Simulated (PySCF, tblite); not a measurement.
# C₆H₇N₂−: dynamics, then NMR shifts on frames, part 2 of 2

tblite 0.8.0 and PySCF 2.14.0. Atoms count from 0. Earlier steps stand in the parts before.

## 5. Nuclear shieldings: 625 fs, PBE0/pcSseg-1

Job settings and geometry (Å):

```
{"job": {"kind": "nmr", "xc": "PBE0", "basis": "pcSseg-1", "pop": false}, "charge": -1, "multiplicity": 1}
C      1.690200     1.133700     0.078500
C      1.588500     1.115400    -1.316500
N      0.385500     0.549200    -1.692900
C     -0.199000     0.342100    -0.481100
C     -1.507500    -0.467400    -0.278300
C     -1.411900    -1.842000     0.314700
C     -2.021500    -0.684400     1.132200
N      0.535500     0.618700     0.599000
H      2.362000     1.592800     0.812400
H      2.285200     1.359700    -2.086000
H     -2.217600    -0.269400    -1.032500
H     -1.986400    -2.687600    -0.118500
H     -0.376600    -2.148800     0.678400
H     -3.119600    -0.638900     1.268700
H     -1.467600    -0.255900     1.900200
```

Level: GIAO PBE0/pcSseg-1 NMR shielding, non-relativistic, gas phase.

Output:

```text
coarse grid: 12984 points
cycle   1  E = -341.7680545083  dE =  1.261e+00  |g| = 5.213e-01  |ddm| = 3.614e+00
cycle   2  E = -341.7468416481  dE =  2.121e-02  |g| = 6.653e-01  |ddm| = 1.661e+00
cycle   3  E = -341.8500574897  dE = -1.032e-01  |g| = 8.622e-02  |ddm| = 8.037e-01
cycle   4  E = -341.8512543207  dE = -1.197e-03  |g| = 4.769e-02  |ddm| = 1.012e-01
cycle   5  E = -341.8517283081  dE = -4.740e-04  |g| = 1.171e-02  |ddm| = 4.705e-02
cycle   6  E = -341.8517478873  dE = -1.958e-05  |g| = 7.164e-03  |ddm| = 1.641e-02
cycle   7  E = -341.8517596745  dE = -1.179e-05  |g| = 9.741e-04  |ddm| = 6.831e-03
cycle   8  E = -341.8517598285  dE = -1.539e-07  |g| = 5.696e-04  |ddm| = 1.392e-03
final grid: 126840 points
cycle   9  E = -341.8982733611  dE = -3.656e-05  |g| = 7.592e-03  |ddm| = 2.847e-02
cycle  10  E = -341.8982694761  dE =  3.885e-06  |g| = 8.696e-03  |ddm| = 1.806e-02
cycle  11  E = -341.8982881555  dE = -1.868e-05  |g| = 1.074e-03  |ddm| = 9.466e-03
cycle  12  E = -341.8982884203  dE = -2.647e-07  |g| = 2.964e-04  |ddm| = 1.253e-03
cycle  13  E = -341.8982884398  dE = -1.951e-08  |g| = 8.079e-05  |ddm| = 3.137e-04
cycle  14  E = -341.8982884411  dE = -1.264e-09  |g| = 3.315e-05  |ddm| = 9.677e-05
cycle  15  E = -341.8982884413  dE = -2.183e-10  |g| = 1.373e-05  |ddm| = 3.934e-05
converged SCF energy = -341.8982884413

GIAO shielding tensors (ppm)
atom      isotropic    diamagn.    paramagn.     s11        s22        s33       span
  0 C       59.357     254.501    -195.143    -20.413     71.944    126.540    146.953
  1 C       56.569     255.221    -198.653    -21.107     66.790    124.022    145.129
  2 N      -29.674     333.978    -363.652   -204.991   -109.602    225.571    430.561
  3 C       25.550     250.868    -225.318    -47.893     33.165     91.378    139.271
  4 C      165.912     245.868     -79.957    130.234    154.631    212.871     82.637
  5 C      169.888     253.216     -83.328    135.114    164.019    210.531     75.417
  6 C      183.624     252.188     -68.563    155.545    172.948    222.379     66.834
  7 N      -17.062     330.705    -347.767   -192.109    -97.059    237.982    430.091
  8 H       24.624      32.181      -7.557     22.182     25.012     26.679      4.497
  9 H       25.023      32.989      -7.966     23.182     25.484     26.404      3.222
 10 H       30.504      32.474      -1.971     23.731     29.122     38.657     14.927
 11 H       30.554      30.080       0.474     25.092     26.701     39.869     14.777
 12 H       30.466      30.613      -0.147     24.522     29.491     37.386     12.865
 13 H       31.362      29.683       1.679     25.148     27.780     41.159     16.011
 14 H       31.090      33.020      -1.930     23.698     28.944     40.628     16.930
```

Wall time 44 s (1 thread of Intel Xeon at 2.50GHz, shared host); peak memory 0.79 GiB.

Key values: δ C3 161.4, C1 130.4, C0 127.6, C4 21.0, H8 7.09, H9 6.69 ppm.

## 6. Shielding tensors: 800 fs, PBE0/pcSseg-1

Job settings and geometry (Å):

```
{"job": {"kind": "nmr", "xc": "PBE0", "basis": "pcSseg-1", "pop": false}, "charge": -1, "multiplicity": 1}
C      1.519000     1.148300     0.571800
C      1.665800     1.197500    -0.825300
N      0.680900     0.527500    -1.373200
C     -0.019300    -0.011200    -0.295200
C     -1.329800    -0.599600    -0.394000
C     -1.545500    -2.077400    -0.326500
C     -2.009200    -1.268400     0.826100
N      0.439600     0.405000     0.896200
H      2.044100     1.714900     1.378300
H      2.476600     1.595500    -1.401600
H     -2.003900    -0.189100    -1.185300
H     -2.309400    -2.447700    -1.041000
H     -0.760800    -2.842000    -0.247000
H     -3.011500    -1.095900     0.998400
H     -1.390600    -1.214700     1.707300
```

Level: GIAO PBE0/pcSseg-1 NMR shielding, non-relativistic, gas phase.

Output:

```text
coarse grid: 12984 points
cycle   1  E = -341.7574346468  dE =  1.479e+00  |g| = 5.369e-01  |ddm| = 3.666e+00
cycle   2  E = -341.7366022065  dE =  2.083e-02  |g| = 6.774e-01  |ddm| = 1.760e+00
cycle   3  E = -341.8455093389  dE = -1.089e-01  |g| = 7.996e-02  |ddm| = 8.588e-01
cycle   4  E = -341.8464854169  dE = -9.761e-04  |g| = 4.592e-02  |ddm| = 9.108e-02
cycle   5  E = -341.8469326457  dE = -4.472e-04  |g| = 6.388e-03  |ddm| = 4.084e-02
cycle   6  E = -341.8469378646  dE = -5.219e-06  |g| = 4.075e-03  |ddm| = 9.603e-03
cycle   7  E = -341.8469418473  dE = -3.983e-06  |g| = 8.247e-04  |ddm| = 4.617e-03
final grid: 126840 points
cycle   8  E = -341.8919973247  dE = -3.705e-05  |g| = 7.826e-03  |ddm| = 3.048e-02
cycle   9  E = -341.8919913768  dE =  5.948e-06  |g| = 9.334e-03  |ddm| = 1.932e-02
cycle  10  E = -341.8920128314  dE = -2.145e-05  |g| = 1.381e-03  |ddm| = 1.054e-02
cycle  11  E = -341.8920132900  dE = -4.586e-07  |g| = 2.798e-04  |ddm| = 1.611e-03
cycle  12  E = -341.8920133072  dE = -1.714e-08  |g| = 9.586e-05  |ddm| = 3.165e-04
cycle  13  E = -341.8920133090  dE = -1.778e-09  |g| = 3.533e-05  |ddm| = 1.086e-04
cycle  14  E = -341.8920133092  dE = -2.346e-10  |g| = 1.419e-05  |ddm| = 3.861e-05
converged SCF energy = -341.8920133092

GIAO shielding tensors (ppm)
atom      isotropic    diamagn.    paramagn.     s11        s22        s33       span
  0 C       60.162     254.358    -194.196    -16.089     80.236    116.340    132.429
  1 C       59.079     256.130    -197.051    -26.394     76.712    126.921    153.315
  2 N      -38.861     334.071    -372.932   -247.415   -100.781    231.612    479.028
  3 C       31.646     249.269    -217.623    -37.322     36.065     96.196    133.518
  4 C      169.957     240.492     -70.535    132.667    154.425    222.779     90.112
  5 C      169.060     252.317     -83.257    139.451    170.700    197.030     57.578
  6 C      187.432     253.549     -66.117    159.257    181.451    221.589     62.332
  7 N      -40.095     330.683    -370.778   -232.259   -127.449    239.424    471.683
  8 H       24.690      31.767      -7.077     22.186     25.224     26.658      4.472
  9 H       24.912      32.877      -7.964     23.269     25.240     26.228      2.959
 10 H       29.156      29.974      -0.818     21.500     27.762     38.208     16.708
 11 H       31.023      30.303       0.720     25.682     26.991     40.397     14.715
 12 H       30.890      31.157      -0.267     26.500     28.708     37.464     10.964
 13 H       32.868      32.400       0.468     26.582     29.023     43.000     16.418
 14 H       30.291      31.986      -1.695     23.336     28.022     39.515     16.179
```

Run time: 46 s. Hardware: 1 thread of Intel Xeon at 2.50GHz, shared host; peak memory 0.79 GiB.

Key values: δ C3 155.3, C1 127.8, C0 126.8, C5 17.9, H8 7.03, H9 6.80 ppm.

## 7. Shielding tensors: 1000 fs, PBE0/pcSseg-1

Job settings and geometry (Å):

```
{"job": {"kind": "nmr", "xc": "PBE0", "basis": "pcSseg-1", "pop": false}, "charge": -1, "multiplicity": 1}
C      1.775600     0.930700     0.776200
C      2.108600     0.918200    -0.545700
N      1.112800     0.409700    -1.331300
C      0.219000     0.108700    -0.414300
C     -1.069700    -0.622300    -0.767800
C     -1.224600    -2.027100    -0.282200
C     -1.998100    -0.928600     0.432100
N      0.499800     0.431000     0.905000
H      2.471400     1.207000     1.610000
H      3.009100     1.288200    -0.986100
H     -1.413100    -0.315700    -1.794600
H     -1.859800    -2.722900    -0.876800
H     -0.499900    -2.519100     0.254600
H     -3.073800    -0.820800     0.295500
H     -1.519300    -0.377800     1.233200
```

With the program's defaults for keys left out, this is: GIAO PBE0/pcSseg-1 NMR shielding, non-relativistic, gas phase.

Output:

```text
coarse grid: 12984 points
cycle   1  E = -341.7622917861  dE =  1.356e+00  |g| = 5.267e-01  |ddm| = 3.624e+00
cycle   2  E = -341.7456645993  dE =  1.663e-02  |g| = 6.526e-01  |ddm| = 1.641e+00
cycle   3  E = -341.8463823737  dE = -1.007e-01  |g| = 8.197e-02  |ddm| = 7.907e-01
cycle   4  E = -341.8473381788  dE = -9.558e-04  |g| = 4.954e-02  |ddm| = 9.524e-02
cycle   5  E = -341.8478311284  dE = -4.929e-04  |g| = 1.335e-02  |ddm| = 4.794e-02
cycle   6  E = -341.8478585442  dE = -2.742e-05  |g| = 7.621e-03  |ddm| = 1.789e-02
cycle   7  E = -341.8478718594  dE = -1.332e-05  |g| = 5.930e-04  |ddm| = 7.013e-03
cycle   8  E = -341.8478719217  dE = -6.238e-08  |g| = 3.270e-04  |ddm| = 8.966e-04
final grid: 126840 points
cycle   9  E = -341.8942377658  dE = -3.685e-05  |g| = 7.360e-03  |ddm| = 3.260e-02
cycle  10  E = -341.8942343261  dE =  3.440e-06  |g| = 8.383e-03  |ddm| = 1.699e-02
cycle  11  E = -341.8942516755  dE = -1.735e-05  |g| = 8.609e-04  |ddm| = 8.749e-03
cycle  12  E = -341.8942518407  dE = -1.652e-07  |g| = 2.854e-04  |ddm| = 1.059e-03
cycle  13  E = -341.8942518593  dE = -1.861e-08  |g| = 6.627e-05  |ddm| = 2.916e-04
cycle  14  E = -341.8942518601  dE = -8.466e-10  |g| = 3.046e-05  |ddm| = 9.301e-05
converged SCF energy = -341.8942518601

GIAO shielding tensors (ppm)
atom      isotropic    diamagn.    paramagn.     s11        s22        s33       span
  0 C       56.823     253.623    -196.800    -34.699     79.641    125.527    160.225
  1 C       59.935     254.223    -194.288    -19.765     79.201    120.369    140.134
  2 N       -9.103     333.892    -342.994   -176.389    -90.885    239.966    416.355
  3 C       24.493     251.426    -226.933    -46.256     28.391     91.344    137.599
  4 C      161.261     245.681     -84.420    124.571    146.855    212.357     87.786
  5 C      174.855     250.956     -76.100    145.663    171.763    207.140     61.477
  6 C      186.797     255.127     -68.331    158.995    171.290    230.105     71.110
  7 N      -10.449     328.981    -339.430   -177.963    -75.741    222.356    400.319
  8 H       24.504      31.060      -6.556     22.926     24.828     25.759      2.833
  9 H       25.507      32.844      -7.337     23.215     26.001     27.304      4.089
 10 H       28.437      30.524      -2.087     21.892     27.224     36.194     14.303
 11 H       31.082      29.544       1.539     25.981     26.241     41.025     15.045
 12 H       32.831      33.250      -0.420     27.406     30.897     40.188     12.782
 13 H       31.780      31.270       0.510     25.735     27.834     41.772     16.037
 14 H       28.621      31.469      -2.848     18.804     27.380     39.681     20.877
```

It took 44 s on 1 thread of Intel Xeon at 2.50GHz, shared host; peak memory 0.79 GiB.

In short: δ C3 162.4, C0 130.1, C1 127.0, C4 25.7, H8 7.21, H9 6.21 ppm.

## 8. Run by run: NMR shifts

Shifts (ppm) of some atoms, chosen among heavy atoms and hydrogens apart, with basis size and wall time:

| frame | C3 | C6 | C5 | H14 | H12 | N2 | N7 | functions | time |
| --- | --- | --- | --- | --- | --- | --- | --- | --- | --- |
| 250 fs | 153.4 | 8.0 | 7.1 | 2.16 | -0.21 | 290.5 | 253.6 | 171 | 57 s |
| 425 fs | 160.3 | 12.3 | 5.2 | 2.30 | 0.00 | 284.0 | 271.5 | 171 | 50 s |
| 625 fs | 161.4 | 3.3 | 17.0 | 0.63 | 1.25 | 297.4 | 284.8 | 171 | 44 s |
| 800 fs | 155.3 | -0.5 | 17.9 | 1.43 | 0.83 | 306.6 | 307.8 | 171 | 46 s |
| 1000 fs | 162.4 | 0.1 | 12.1 | 3.10 | -1.11 | 276.8 | 278.2 | 171 | 44 s |

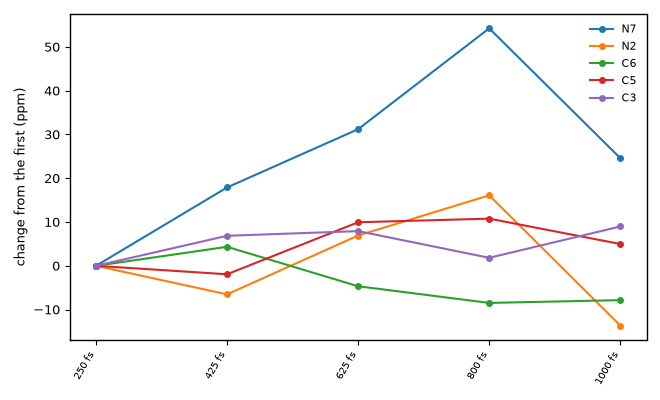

How five of the tabulated atoms move from run to run.

## 9. Outcome

The summary covers parts 1 to 2.

| quantity | value |
| --- | --- |
| thermostat | 300 K |
| mean temperature, second half | 318 K |
| mean potential energy above the minimum | 0.56 eV |
| ¹³C shifts against TMS (PBE0/pcSseg-1, 250 fs) | 153.4, 126.5, 124.6, 23.6, 8.0, 7.1 ppm |
| ¹H shifts against TMS (PBE0/pcSseg-1, 250 fs) | 7.16, 6.54, 2.63, 2.16, 0.48, -0.04, -0.21 ppm |
| ¹⁵N shifts against NH3 (PBE0/pcSseg-1, 250 fs) | 290.5, 253.6 ppm |
| range of the shift of N7 | 253.6 to 307.8 ppm |

In the second half the potential energy averages 0.56 eV above the minimum; equipartition over 39 harmonic modes at 300 K would give 0.50 eV. With 15 atoms the temperature swings widely (150 to 415 K). Shifts at one fixed geometry are not the observed spectrum, which averages over the motion. In the first frame run (250 fs): The widest tensor belongs to N7: span 421 ppm, with a paramagnetic part of -316 ppm. NICS(1)zz of -33 ppm above the planar ring from C0 marks a diatropic (aromatic) ring current. In ppm, N7 moves most: its shift spreads over 54.2 ppm, from 253.6 (250 fs) to 307.8 (800 fs).
